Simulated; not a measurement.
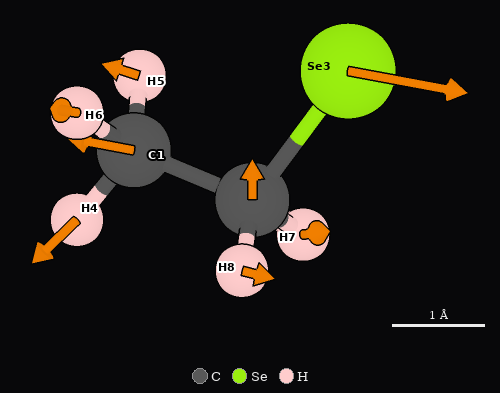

This is a relaxation of C₂H₅Se (multiplicity 2) (coarse preliminary run). The starting structure is drawn; orange arrows show the displacements, magnified 10 times. The two geometries are superimposed by the best rigid fit.

The picture is a ball-and-stick view, seen at a tilt.

The start comes from a force field.

These are results of UKS PBE-D4/def2-SVP, not measurements. (force threshold 0.03 eV/Å; at most 200 steps)

Which element moves most?

Selenium: up to 0.14 Å, against 0.08 Å for carbon.

What happened in the run?

The largest move after the best rigid fit is that of the Se atom, 0.14 Å. By element the largest moves are Se 0.14 Å, C 0.08 Å, H 0.07 Å. Among the contacts that change: C–C 1.459 → 1.523 Å, C–H 1.151 → 1.108 Å, C–Se 1.917 → 1.959 Å, C–H 1.081 → 1.111 Å. Among the angles between lasting bonds that change: C–C–Se 109.0° → 115.7°, H–C–H 110.8° → 105.0°, H–C–H 104.1° → 108.0°. Over 5 geometry steps the energy falls by 5.40 kcal/mol. The largest force component goes from 3.1 to 0.016 eV/Å. The run took roughly 60 core-seconds on a shared host.
